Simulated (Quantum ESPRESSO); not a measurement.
# Electron bands of MoSe₂

Two layers of MoSe₂, with a = 3.287 Å in the plane. The bands below were computed with PBE in Quantum ESPRESSO (a plane-wave cutoff of 1415 eV). Dots are the computed points. Zero is the top of the valence band.

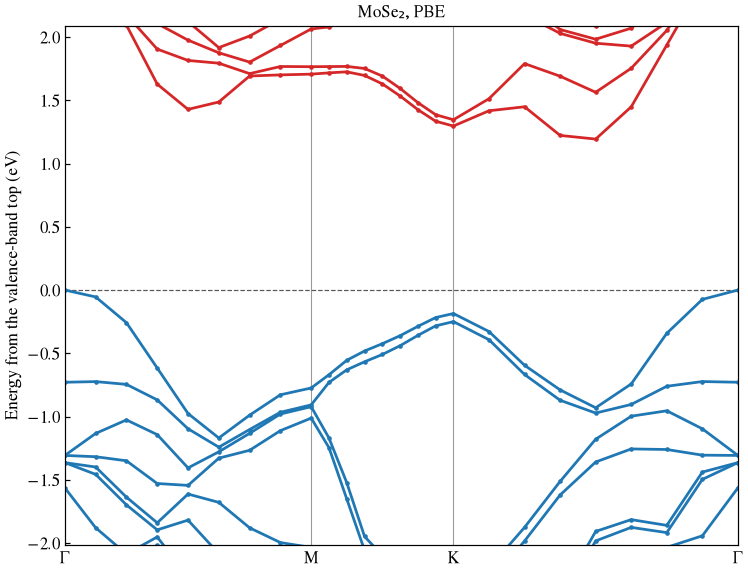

## Exercises

1. Where on the path does the valence band peak?
2. Where does the lowest empty state lie?
3. Is the gap on this path direct, and how large is it?

## Answers

1. At Γ.
2. Between Γ and K (about 50 % of the way from Γ).
3. Indirect, 1.19 eV; the smallest vertical gap is 1.48 eV.

PBE as a rule gives too small a gap, so the measured one is probably larger. The run leaves out spin–orbit coupling, which splits some of these bands by up to a few tenths of an eV.

Measured cost of this study's runs, whether or not they are used above (Quantum ESPRESSO's pw.x, PBE, MoSe2, 6 atoms, cutoff 104 Ry), all on 8 MPI ranks of Arm Neoverse V2, shared host:

| run | k-mesh | wall time |
| --- | --- | --- |
| SCF | 12×12×1 | 3.8 min |
| bands at fixed density | – | 44 s |

Each time is that of one step. Some steps read the files of earlier runs, which need not all be listed here.

[This study's Quantum ESPRESSO runs used version 7.5.]
